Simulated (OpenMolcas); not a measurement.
**Multiconfigurational calculation, with input and output: Mn⁴⁺ complex**

Mn⁴⁺ with 6 ligands (F; octahedron, 1.75 Å), neutralised by 6 outer point charges of +0.33 e, whose field is part of the energies. Computed at this level: state-averaged SS-CASPT2, IPEA shift 0.5, imaginary shift 0.1 hartree, closed shells 3s 3p of the metal and the valence shells of the ligands correlated, active space 3 electrons in the shell 3d, basis ANO-RCC-VDZP on the metal and ANO-RCC-VDZP on the ligands, DKH2 scalar Hamiltonian, spin-orbit coupling by RASSI with atomic mean-field integrals (OpenMolcas).

**Input**
```
&GATEWAY
Coord
7

Mn 0.0 0.0 0.0
F 1.750000 0.000000 0.000000
F 0.000000 1.750000 0.000000
F -1.750000 0.000000 0.000000
F 0.000000 -1.750000 0.000000
F 0.000000 0.000000 1.750000
F 0.000000 0.000000 -1.750000
Basis=Mn.ANO-RCC-VDZP,F.ANO-RCC-VDZP
Group=XYZ
NoMove
AngMom=0.0 0.0 0.0
AMFI
RICD
XField
3 Angstrom 0
4.150000 0.000000 0.000000 0.333333
0.000000 4.150000 0.000000 0.333333
0.000000 0.000000 4.150000 0.333333
&SEWARD
&RASSCF
FileOrb=start.orb
Symmetry=1
Spin=4
nActEl=3 0 0
Inactive=18 21
Ras2=5 0
CIRoot=10 10 1
SDav=10
CIMx=300
Iter=150 100
PrWF=0.3
OrbListing=Nothing
MaxOrb=0
LevShft=1.0
>>> COPY $Project.JobIph JOB001
&RASSCF
FileOrb=start.orb
Symmetry=1
Spin=2
nActEl=3 0 0
Inactive=18 21
Ras2=5 0
CIRoot=40 40 1
SDav=40
CIMx=300
Iter=150 100
PrWF=0.3
OrbListing=Nothing
MaxOrb=0
LevShft=1.0
>>> COPY $Project.JobIph JOB002
&RASSI
NrOfJobIphs=2 10 40
1 2 3 4 5 6 7 8 9 10
1 2 3 4 5 6 7 8 9 10 11 12 13 14 15 16 17 18 19 20 21 22 23 24 25 26 27
28 29 30 31 32 33 34 35 36 37 38 39 40
IphNames
JOB001
JOB002
EJob
SpinOrbit
DIPRint=1.0
SOCoupling=1000.0
Subsets=2
Property=9
'ANGMOM' 1 'ANGMOM' 2 'ANGMOM' 3 'MLTPL  1' 1 'MLTPL  1' 2 'MLTPL  1' 3
'AMFI' 1 'AMFI' 2 'AMFI' 3
SOProperty=3
'ANGMOM' 1 'ANGMOM' 2 'ANGMOM' 3
>>> COPY JOB001 $Project.JobIph
&CASPT2
Multistate=10 1 2 3 4 5 6 7 8 9 10
NoMult
Frozen=5 6
IPEA=0.5
Imaginary=0.1
MaxIter=60
WThr=0.0 0.3 0.05
PrWF=0.5
NoMix
>>> COPY JOB002 $Project.JobIph
&CASPT2
Multistate=40 1 2 3 4 5 6 7 8 9 10 11 12 13 14 15 16 17 18 19 20 21 22
23 24 25 26 27 28 29 30 31 32 33 34 35 36 37 38 39 40
NoMult
Frozen=5 6
IPEA=0.5
Imaginary=0.1
MaxIter=60
WThr=0.0 0.3 0.05
PrWF=0.5
NoMix
```

The file start.orb holds starting orbitals from an earlier step. A driver script formed the levels outside the program, from RASSI's spin-orbit matrix and the CASPT2 energies (for multi-state variants, the effective Hamiltonian), averaged over the components of each term or state. The log and the time are those of the CASPT2 step.

Launched with:
```bash
OMP_NUM_THREADS=1 MOLCAS_MEM=2457 MOLCAS_PROJECT=a pymolcas a.inp > a.log  # once for each step of the input, in one work folder
```

**Output (extracts)**
```
--- CASPT2 ---
Orbital specifications:
      -----------------------

      Symmetry species                           1   2
                                                ag  au
      Frozen orbitals                            5   6
      Inactive orbitals                         13  15
      Active orbitals                            5   0
      Secondary orbitals                        34  40
      Deleted orbitals                           0   0
      Number of basis functions                 57  61
Type of calculation                        SS-CASPT2
      Fock operator                              state-specific
      IPEA shift                                 0.50
      Real shift                                 0.00
      Imaginary shift                            0.10
      The input orbitals will be transformed to quasi-canonical
Reference energy:       -1755.2824845446
      E2 (Non-variational):      -1.7161113158
      Shift correction:          -0.0013768613
      E2 (Variational):          -1.7174881770
      Total energy:           -1756.9999727217
      Residual norm:              0.0000003898
      Reference weight:           0.70212
      Contributions to the CASPT2 correlation energy
      Active & Virtual Only:         -0.0144970812
      One Inactive Excited:          -0.1774951209
      Two Inactive Excited:          -1.5241191137
Reference energy:       -1755.1744774016
      E2 (Non-variational):      -1.6932797669
      Shift correction:          -0.0013514706
      E2 (Variational):          -1.6946312374
      Total energy:           -1756.8691086390
      Residual norm:              0.0000005416
      Reference weight:           0.70579
      Contributions to the CASPT2 correlation energy
      Active & Virtual Only:         -0.0135472902
      One Inactive Excited:          -0.1793841585
      Two Inactive Excited:          -1.5003483182
::    CASPT2 Root  1     Total energy:  -1756.99997272
::    CASPT2 Root  2     Total energy:  -1756.86910864
::    CASPT2 Root  3     Total energy:  -1756.86904418
::    CASPT2 Root  4     Total energy:  -1756.86906469
::    CASPT2 Root  5     Total energy:  -1756.83009629
::    CASPT2 Root  6     Total energy:  -1756.83008464
::    CASPT2 Root  7     Total energy:  -1756.83013466
::    CASPT2 Root  8     Total energy:  -1756.72379287
::    CASPT2 Root  9     Total energy:  -1756.72365895
::    CASPT2 Root 10     Total energy:  -1756.72365827
--- CASPT2 ---
Orbital specifications:
      -----------------------

      Symmetry species                           1   2
                                                ag  au
      Frozen orbitals                            5   6
      Inactive orbitals                         13  15
      Active orbitals                            5   0
      Secondary orbitals                        34  40
      Deleted orbitals                           0   0
      Number of basis functions                 57  61
Type of calculation                        SS-CASPT2
      Fock operator                              state-specific
      IPEA shift                                 0.50
      Real shift                                 0.00
      Imaginary shift                            0.10
      The input orbitals will be transformed to quasi-canonical
Reference energy:       -1755.1864846745
      E2 (Non-variational):      -1.7429896143
      Shift correction:          -0.0014228891
      E2 (Variational):          -1.7444125034
      Total energy:           -1756.9308971779
      Residual norm:              0.0000003007
      Reference weight:           0.69721
      Contributions to the CASPT2 correlation energy
      Active & Virtual Only:         -0.0182700025
      One Inactive Excited:          -0.1863231048
      Two Inactive Excited:          -1.5383965070
Reference energy:       -1755.1864846745
      E2 (Non-variational):      -1.7429462639
      Shift correction:          -0.0014230490
      E2 (Variational):          -1.7443693130
      Total energy:           -1756.9308539875
      Residual norm:              0.0000002988
      Reference weight:           0.69722
      Contributions to the CASPT2 correlation energy
      Active & Virtual Only:         -0.0182699959
      One Inactive Excited:          -0.1862800518
      Two Inactive Excited:          -1.5383962163
::    CASPT2 Root  1     Total energy:  -1756.93089718
::    CASPT2 Root  2     Total energy:  -1756.93085399
::    CASPT2 Root  3     Total energy:  -1756.92809057
::    CASPT2 Root  4     Total energy:  -1756.92812218
::    CASPT2 Root  5     Total energy:  -1756.92849620
::    CASPT2 Root  6     Total energy:  -1756.88902039
::    CASPT2 Root  7     Total energy:  -1756.88897655
::    CASPT2 Root  8     Total energy:  -1756.88886657
::    CASPT2 Root  9     Total energy:  -1756.81822394
::    CASPT2 Root 10     Total energy:  -1756.80635084
::    CASPT2 Root 11     Total energy:  -1756.80634697
::    CASPT2 Root 12     Total energy:  -1756.80631682
::    CASPT2 Root 13     Total energy:  -1756.80011303
::    CASPT2 Root 14     Total energy:  -1756.79990616
::    CASPT2 Root 15     Total energy:  -1756.79995410
::    CASPT2 Root 16     Total energy:  -1756.79470580
::    CASPT2 Root 17     Total energy:  -1756.79519425
::    CASPT2 Root 18     Total energy:  -1756.77663237
::    CASPT2 Root 19     Total energy:  -1756.77662388
::    CASPT2 Root 20     Total energy:  -1756.77663091
::    CASPT2 Root 21     Total energy:  -1756.74801090
::    CASPT2 Root 22     Total energy:  -1756.74802399
::    CASPT2 Root 23     Total energy:  -1756.74795848
::    CASPT2 Root 24     Total energy:  -1756.74133973
::    CASPT2 Root 25     Total energy:  -1756.67292430
::    CASPT2 Root 26     Total energy:  -1756.67292660
::    CASPT2 Root 27     Total energy:  -1756.67310414
::    CASPT2 Root 28     Total energy:  -1756.67547416
::    CASPT2 Root 29     Total energy:  -1756.67603743
::    CASPT2 Root 30     Total energy:  -1756.67601190
```

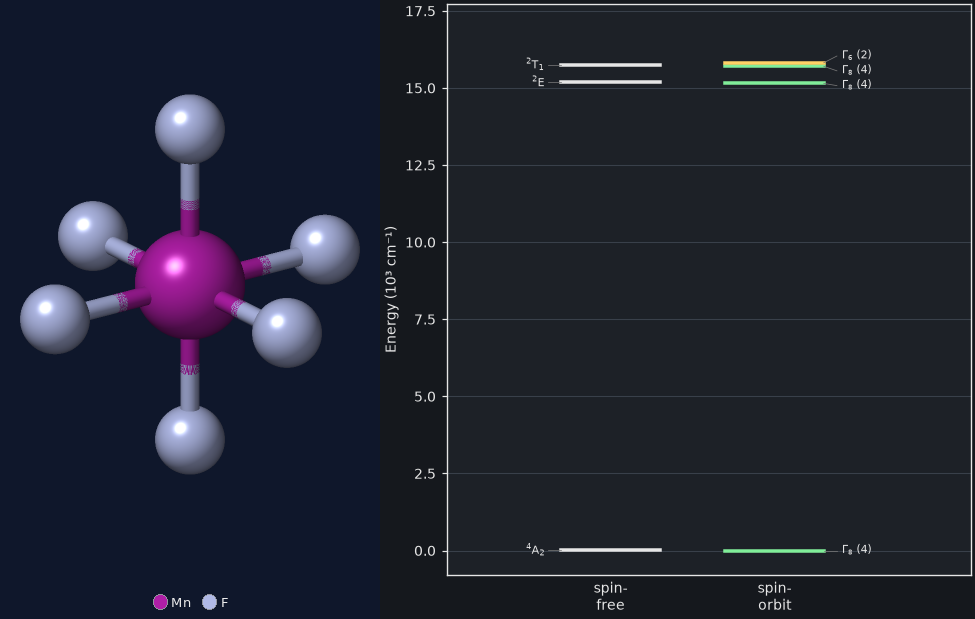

Fig. 1: Mn⁴⁺ (3d³) with 6 ligands, F⁻, at 1.75 Å (arrangement: octahedron, Oh), neutralised by outer point charges of +0.33 e, and its levels. Labels give the representation in O, Td, D4 or D3 as the site allows (double group for half-integer spin) where it could be assigned and, in brackets, the degeneracy; spin-free states, where drawn, share the zero of the spin-orbit levels. The ground level is Γ₈, 4-fold degenerate, 100 % from states of spin multiplicity 4. The next level lies at 15,100 cm⁻¹ (Γ₈). The lowest spin-free state is ⁴A₂.

**Summary**

- outcome: converged
- energy of the lowest spin-free term: −1756.99997 hartree
- energy of the lowest spin-orbit level: −1757.00006 hartree
- CASPT2 correlation energy: −1.7175 hartree
- largest spread among components of a term: 123.6 cm⁻¹
- lowest reference weight: 0.694
- hardware: 1 thread of AMD EPYC (Zen 5), 16 GiB of memory available, shared host
- wall time: 54 s
- peak memory: 0.18 GiB

**Remarks**

The components of ²T2, which symmetry makes degenerate, are split by 124 cm⁻¹ in CASPT2, and those of 3 more by over 50 cm⁻¹. This is an artefact; the levels of such states rest on averages and are uncertain by about as much. Limits: covalent bonds, ligand orbitals missing from the active space; distances are set from ionic radii, not optimised.
